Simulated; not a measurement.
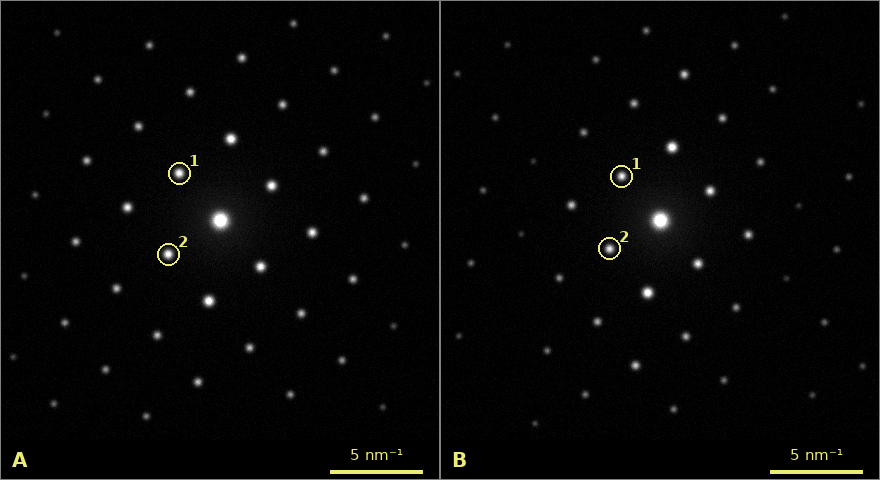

Kinematic electron diffraction patterns (120 kV, B = 0.5 Å², same scale) along [111] of the run's own cell, for the start and the end of one relaxation of BeHBr with DFT, PAW plane waves, r2scan. k mesh 8×8×4. The start is a generated model structure, and the relaxation ends in the nearest stationary point of its symmetry, not necessarily the ground state. Spot 1 is -1 0 1 and spot 2 is 0 -1 1 in both.

Start structure:

```
Be H Br
1.0
     3.49006    0.00000    0.00000
     0.00000    3.49006    0.00000
     0.00000    0.00000    7.15653
Be H Br
2 2 2
Direct
  0.00000 0.50000 0.14000
  0.50000 0.00000 0.86000
  0.00000 0.00000 0.00000
  0.50000 0.50000 0.00000
  0.00000 0.50000 0.67000
  0.50000 0.00000 0.33000
```

**Which pattern belongs to the start structure, and which to the relaxed one?**

B is the start: its cell gives d(1) = 3.137 Å, d(2) = 3.137 Å and an angle of 78.9°. A is the relaxed structure, with d(1) = 2.936 Å (-6.4 %), d(2) = 2.936 Å (-6.4 %) and 82.5°.

**Name reflections whose intensity changes strongly on relaxation.**

3 0 -3 comes into sight; 1 2 -3 goes from 0.38 to 16 % of the strongest spot; 0 2 -2 goes from 7 to 18 % of the strongest spot; 1 1 -2 goes from 21 to 47 % of the strongest spot.

**Summarise the relaxation behind the change.**

The volume changed by -7.6 % to 13.43 Å³ an atom; with the mean shift removed, the atoms moved by up to 0.35 Å relative to the cell; the space group stayed P4/nmm (No. 129); the free energy fell by 200 meV an atom. Relaxed cell: a = 3.149 Å, b = 3.149 Å, c = 8.127 Å, α = 90.00°, β = 90.00°, γ = 90.00°.

The run behind this (6 atoms in its input) took 75 s (wall time) on 2 threads of Arm Neoverse V2, with a peak memory of 0.56 GiB. The command was `dft run input.yaml --threads 2 --pin off --max-ram 3584MiB --backend cpu --events-out ev --progress --plain --runs-dir out`. The host was shared, so the time is rough. The program was a development build.
